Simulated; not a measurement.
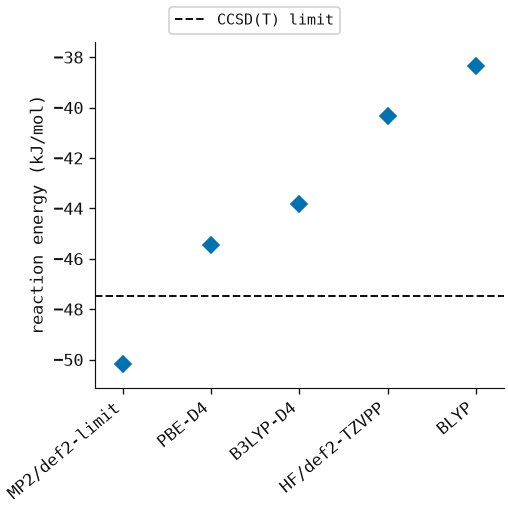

Electronic reaction energy of AlSiH₃ClF (F[SiH2][AlH][Cl]) + SiPH₄F (F[SiH2]P) → AlSiPH₅Cl (P[SiH2][AlH][Cl]) + SiH₂F₂ (F[SiH2]F) (SMILES in brackets) at several levels (functionals in def2-TZVPP unless a basis is named), isolated molecules at PBE0-D4 triple-zeta geometries, minima by their frequencies, no zero-point or thermal terms. The line is frozen-core CCSD(T) at the basis limit (MP2 extrapolated from triple and quadruple zeta, plus CCSD(T) less MP2 in a smaller set). No dispersion term is added to BLYP.

> What range do the values span, the line included?

From −50.2 kJ/mol (MP2/def2-limit) to −38.3 kJ/mol (BLYP).

> What do zero-point energy and temperature add?

Zero-point change 1.2 kJ/mol; at 298.15 K and 1 bar the CCSD(T) limit plus thermal terms gives an enthalpy of reaction of −46.3 and a free energy of −45.0 kJ/mol (harmonic PBE0-D4 modes, ideal gas).

Known limits of this run: one conformer of each flexible molecule.
